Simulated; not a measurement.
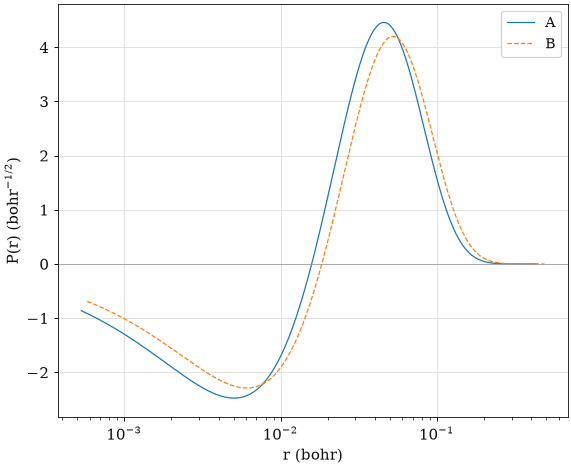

Two nuclei with the same 13 electrons, [Ne] 3s2 3p1 (high spin), were computed: Am⁸²⁺; Fr⁷⁴⁺. Method: scalar-relativistic Kohn-Sham, BLYP, spin-polarised, spherical densities, finite nucleus; computed with the in-house radial solver.

The plot shows P(r) = r R(r) of the 2s up orbital in both runs (large components where relativistic).

Assign A and B.

A is Am⁸²⁺ (⟨r⟩ = 0.0540 bohr, eigenvalue −31.58 keV); B is Fr⁷⁴⁺ (⟨r⟩ = 0.0615 bohr, eigenvalue −25.16 keV). The larger nuclear charge pulls the orbital in.

Run times: of two timed runs behind this, the shorter took 0.13 s of wall time and the longer 0.14 s, on one thread (processor not recorded).
